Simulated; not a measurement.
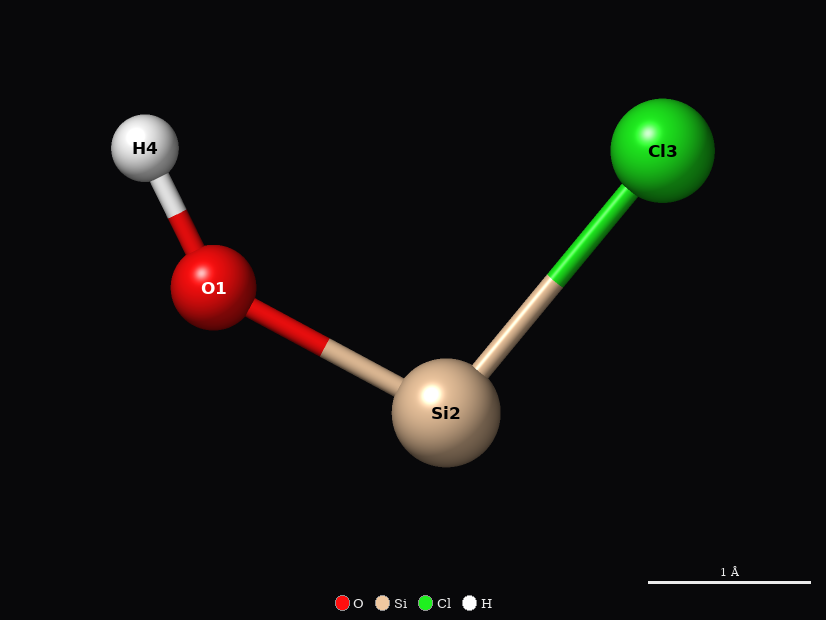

The picture comes from a calculation with the program.

Orthographic view with a scale bar. Geometry: moved along internal coordinates away from the minimum.

Write Cartesian coordinates in Å in the frame of the picture: x to the right, y up, z towards the viewer, origin at the mean of the atomic positions.

```xyz
4
ClHOSi
O   -0.95  -0.23  -0.05
Si   0.49  -1.01  -0.03
Cl   1.83   0.61   0.11
H   -1.37   0.63  -0.02
```

Run time: the run behind this (4 atoms in its input) took 1.1 s of wall time on 2 threads (processor not recorded). The program was a development build.
